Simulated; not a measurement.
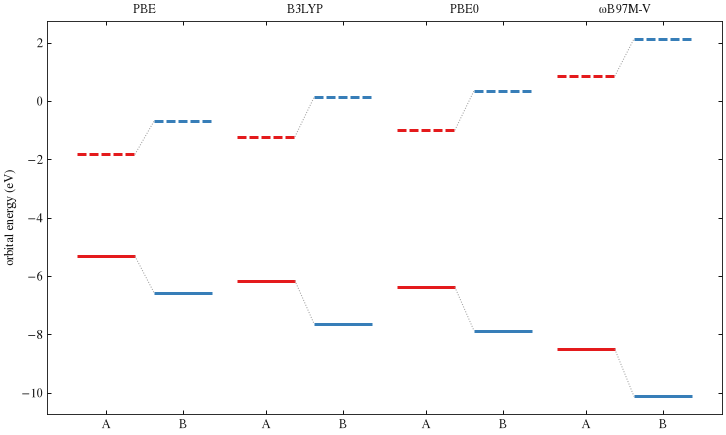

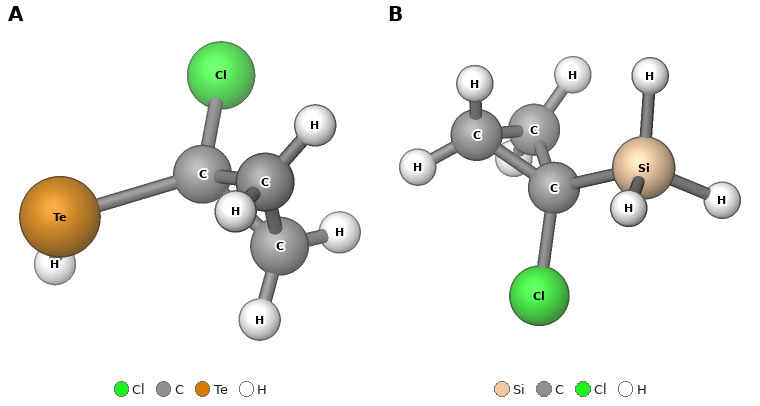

One change: A, C₃H₅ClTe (SMILES ClC1([TeH])CC1), becomes B, C₃H₇ClSi (SMILES [SiH3]C1(Cl)CC1). TeH on C is replaced by SiH₃. HOMO (solid) and LUMO (dashed) computed in def2-TZVPP at PBE0-D4/def2-TZVP geometries, both minima by their frequencies, gas phase. Empty levels above zero depend strongly on the basis.

What does the change do to HOMO and LUMO?

PBE: the HOMO falls by 1.26 eV, the LUMO rises by 1.15 eV, and the separation goes from 3.49 to 5.89 eV. B3LYP: the HOMO falls by 1.48 eV, the LUMO rises by 1.36 eV, and the separation goes from 4.93 to 7.77 eV. PBE0: the HOMO falls by 1.50 eV, the LUMO rises by 1.36 eV, and the separation goes from 5.38 to 8.24 eV. ωB97M-V: the HOMO falls by 1.62 eV, the LUMO rises by 1.28 eV, and the separation goes from 9.36 to 12.26 eV.

Do the functionals agree on the effect?

They agree on the direction for both levels; the HOMO shift lies between −1.62 and −1.26 eV and the LUMO shift between 1.15 and 1.36 eV, while the separations themselves differ by up to 6.4 eV between functionals.

Caveats: core potentials past krypton; spin-orbit coupling is left out, and with Te it can shift these values.
